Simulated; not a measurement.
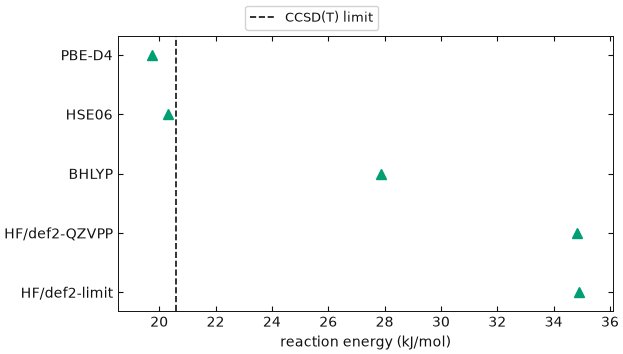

Electronic reaction energy of BSiH₂OF (FB1O[SiH2]1) + NH₃ (N) → BSiNH₄O (NB1O[SiH2]1) + HF (F) (SMILES in brackets) at several levels (functionals in def2-TZVPP unless a basis is named), isolated molecules at PBE0-D4 triple-zeta geometries, minima by their frequencies, no zero-point or thermal terms. The line is frozen-core CCSD(T) at the basis limit (MP2 extrapolated from triple and quadruple zeta, plus CCSD(T) less MP2 in a smaller set). No dispersion term is added to HSE06 and BHLYP.

Q: Which level comes closest to the line (CCSD(T) limit), and which misses most?

A: Closest HSE06 (20.3 kJ/mol), against 20.6 kJ/mol; farthest HF/def2-limit (34.9 kJ/mol).

Q: Give the values.

A:
| level | kJ/mol | less CCSD(T) limit |
| --- | --- | --- |
| PBE-D4 | 19.7 | −0.9 |
| HSE06 | 20.3 | −0.3 |
| BHLYP | 27.9 | 7.3 |
| HF/def2-QZVPP | 34.8 | 14.2 |
| HF/def2-limit | 34.9 | 14.3 |
| CCSD(T) limit | 20.6 | 0.0 |
